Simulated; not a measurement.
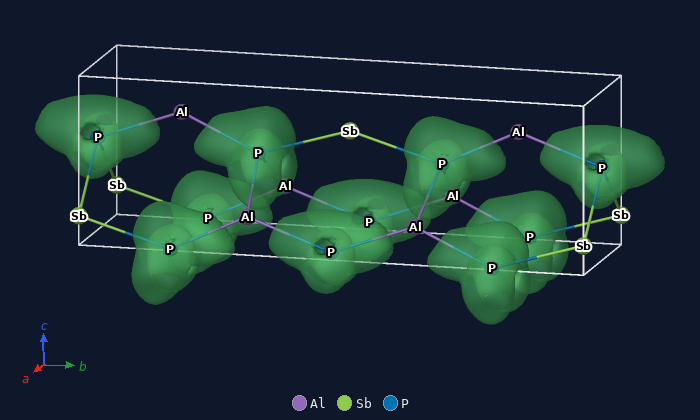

Figure. Al$_{2}$SbP$_{3}$. Isosurface of the electron localisation function at 0.75 (green), seen slightly off an axis. Core shells and regions of very low density are left out. Sticks mark near contacts.

Space group Imm2 (the run itself found P1); a cell that goes back to a database of computed crystals (as listed there, or changed since), not necessarily the ambient phase; started from the Cu2GeS3-44 prototype, which need not be the ambient phase; changed on purpose from its base cell (shaken).

These are results of DFT, PBEsol, plane waves, PAW, not measurements.

In a PAW calculation such maps are meaningful between the atoms, not at the nuclei.

```
Al Sb P
1.0
     3.87129   -0.00013    0.00034
    -0.00046   14.08807    0.00305
     0.00039    0.00092    4.66942
Al Sb P
4 2 6
Direct
  0.00008 0.66629 0.22572
  0.50008 0.16629 0.72572
  0.99991 0.33361 0.22578
  0.49991 0.83361 0.72578
  0.00000 0.00000 0.17330
  0.50000 0.50000 0.67330
  0.99989 0.81838 0.01006
  0.49989 0.31838 0.51006
  0.00000 0.18158 0.01003
  0.50000 0.68158 0.51003
  0.99997 0.49999 0.04584
  0.49997 0.99999 0.54584
```

Describe the localisation domains.

At this value the surface marks out six regions on P in which the atom's valence shell and bonds are merged, counted in one cell of 12 atoms. Any copies at cell faces, edges or corners count once. Profiles from the grid: Al–P (2.36 Å): the ELF peaks at about 0.95 between the atoms; localised, covalent bonding. Sb–P (2.60 Å): the ELF peaks at about 0.85 in the valence shell of P, 0.9 Å from its nucleus, and is about 0.70 at the midpoint.

The PBEsol relaxation behind this (6 atoms in its input) took 2.5 min of wall time on 2 threads of Arm Neoverse V2, with a peak memory of 0.58 GiB. Command: `dft run input.yaml --threads 2 --pin off --max-ram 2211MiB --backend cpu --events-out ev --progress --plain --runs-dir out`. The host was shared with other jobs. The program was a development build.
